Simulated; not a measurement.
# Layer-resolved density of states of four layers of 1T-SnS₂

The density of states of four layers of 1T-SnS₂, projected onto the atoms of each layer (PBE-D3(BJ), 18 × 18 k-points in the plane). Symbols along the top name the layers, the dashed line is the valence edge. The brightest or darkest 1 % of values share one colour.

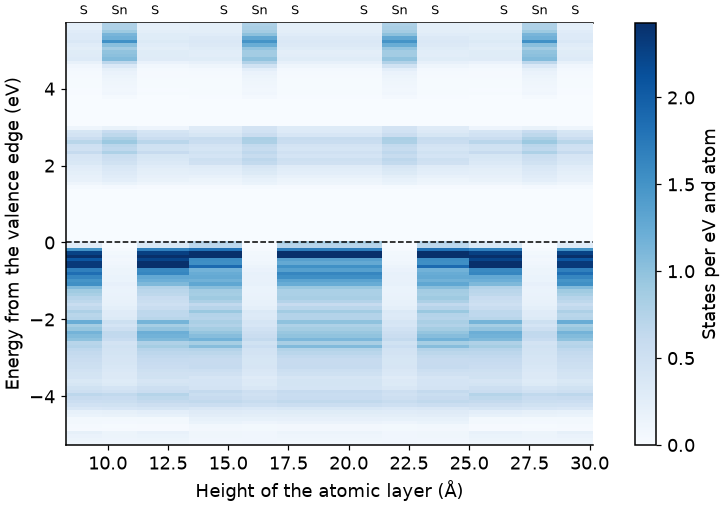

On this mesh of k-points the gap is 1.40 eV, and no layer has states in it. In the top 1 eV of the valence band the S layers at 9.0, 12.0, 26.4 and 29.4 Å have the most states per atom (1.71 per eV), in the lowest 1 eV of the conduction band the Sn layers at 10.5, 16.3, 22.1 and 27.9 Å (0.36). Spin–orbit coupling is left out.

Unless a measurement is named, the values are calculated.

Measured cost: 33 s on 4 threads of Intel Xeon Platinum 8559C (Emerald Rapids), shared host (SCF, bands and DOS, PBE-D3(BJ), SnS2, 12 atoms, k-mesh 18×18×1, cutoff 420 eV).
